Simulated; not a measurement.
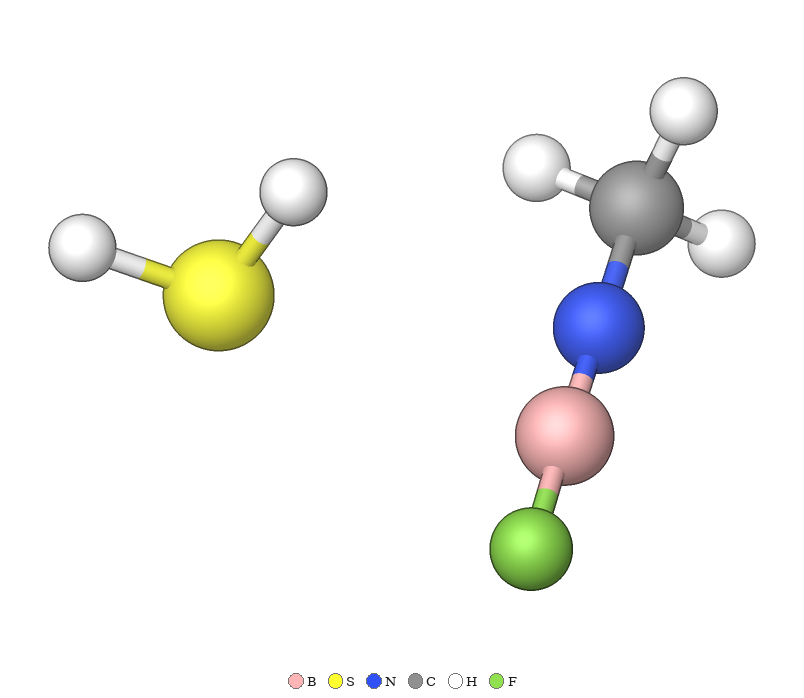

Computed geometry: PBE0-D4/def2-TZVP optimisation. Level of theory: RKS PBE0-D4/def2-SVP.

What does the calculation give?

The species is CH5BFNS.
- dispersion correction: −14.5 kJ/mol

Run time: the PBE0-D4/def2-SVP run behind this (10 atoms in its input) took 0.75 s (wall time) on 4 threads of Arm Neoverse V1. The host was shared, so the time is rough. The program was a development build.
